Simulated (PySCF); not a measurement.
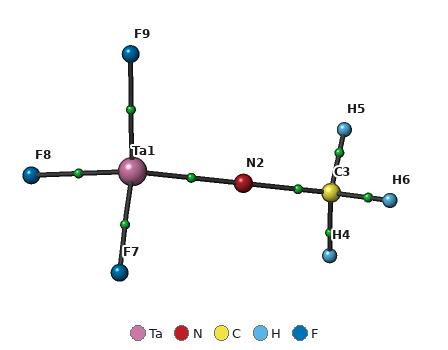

Figure. Ta(NMe)F3 (CH3F3NTa). Molecular graph of the electron density (QTAIM): bond paths, bond critical points (green), ring points (magenta, if any); weak paths are dashed.

PySCF calculation, PBE/def2-SVPD, gas phase; geometry: GFN2-xTB. Core potentials replace the inner electrons of Ta; spin–orbit coupling isn't included. This is a single-reference result, which may miss multireference character in this system. No frequency check shows the geometry to be a minimum. GFN2-xTB bond lengths at metals and heavier atoms can be off by up to 0.1 Å and shapes distorted, which carries into these values.

How many critical points of each kind are there, and does the count close?

Answer. 9 nuclei, 8 bond, 0 ring and 0 cage critical points: 9 − 8 + 0 − 0 = 1, as the Poincaré–Hopf relation requires.

Give the properties at the bond critical points.

Answer.
```tsv
bond	length (Å)	ρ (a.u.)	∇²ρ (a.u.)	ε	H (a.u.)
N2–C3	1.413	0.279	−0.79	0.00	−0.370
C3–H4 (3 alike)	1.094	0.275	−1.00	0.03	−0.292
Ta1–N2	1.788	0.200	+0.67	0.00	−0.123
Ta1–F7 (3 alike)	1.886	0.138	+0.77	0.01	−0.022
```

What kind of interaction is Ta1–F7?

Answer. Polar or intermediate (positive Laplacian, negative energy density H): ρ = 0.138, ∇²ρ = +0.77, H = −0.022 a.u.

Timing: the PySCF run behind this (9 atoms in its input) needed 32 s on one thread of Arm Neoverse V1. The host was shared with other jobs, which can slow a run.
